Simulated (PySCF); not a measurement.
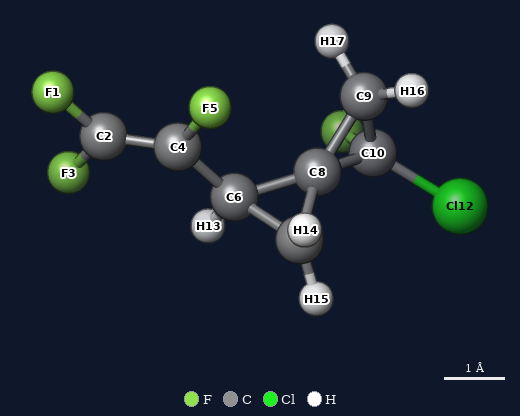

This is the input geometry for a relaxation of C7H5ClF4. Style: ball-and-stick. Shown at a tilt.

The start comes from GFN2-xTB. Its atoms were then displaced at random by about 0.01 Å.

Computed with PBE0-D3(BJ)/def2-SVP geometry optimisation, gas phase in PySCF 2.14.0, density-fitted response routines.

```xyz
17

F     2.1204    1.3660   -3.0913
C     1.9529    0.7034   -1.9732
F     3.1143    0.4935   -1.3987
C     0.8451    0.2711   -1.4644
F    -0.3335    0.5189   -2.1368
C     0.6718   -0.4772   -0.2039
C    -0.4039   -1.5383   -0.0846
C    -0.5254   -0.2494    0.6302
C    -1.5486    0.8341    0.8457
C    -0.8214    0.2223    2.0074
F     0.1071    0.9794    2.6350
Cl   -1.6564   -0.7937    3.1585
H     1.5898   -0.6424    0.2926
H    -1.0650   -1.6933   -0.9371
H    -0.1943   -2.4393    0.4798
H    -2.5932    0.6077    0.7056
H    -1.2760    1.8490    0.5453
```

Predict the outcome.

Answer. The largest moves after the best rigid fit, 0.10 Å, are those of F3 and F11. Largest moves by element: F 0.10 Å, C 0.05 Å, Cl 0.05 Å, H 0.05 Å. Some distances before and after: C4–F5 1.379 → 1.337 Å, C2–C4 1.294 → 1.334 Å, C6–H13 1.057 → 1.093 Å, C8–C10 1.486 → 1.461 Å. Bond angles that change, for instance: F1–C2–C4 127.9° → 124.7°, C6–C8–C10 137.2° → 134.7°, F1–C2–F3 110.0° → 112.3°. After 9 geometry steps the energy has fallen by 16.3 kJ/mol.

Final geometry:

```xyz
17

F     2.0858    1.4069   -3.0498
C     1.9609    0.7282   -1.9394
F     3.1098    0.5607   -1.3255
C     0.8097    0.2456   -1.4688
F    -0.3087    0.4623   -2.1678
C     0.6535   -0.4988   -0.2129
C    -0.4410   -1.5469   -0.0837
C    -0.5541   -0.2586    0.6176
C    -1.5412    0.8417    0.8265
C    -0.7875    0.2364    1.9718
F     0.1720    0.9733    2.5585
Cl   -1.6163   -0.7814    3.1353
H     1.5898   -0.6813    0.3203
H    -1.0848   -1.7066   -0.9527
H    -0.2172   -2.4361    0.5122
H    -2.6061    0.6127    0.7322
H    -1.2412    1.8538    0.5364
```

After the run, drawn alike:

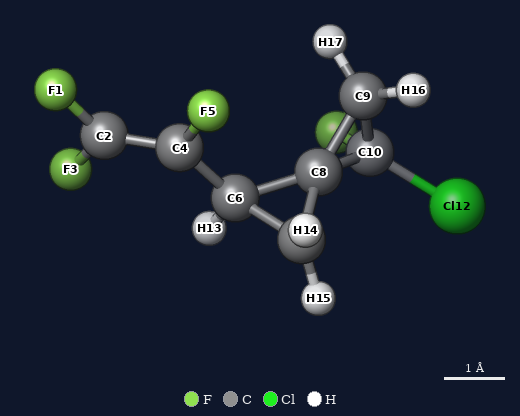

Cost: the PBE0-D3(BJ)/def2-SVP geometry optimisation behind this (17 atoms in its input) took 1.7 min of wall time on 2 threads of Intel Xeon Platinum 8488C, with a peak memory of 0.99 GiB. The host was shared with other jobs.
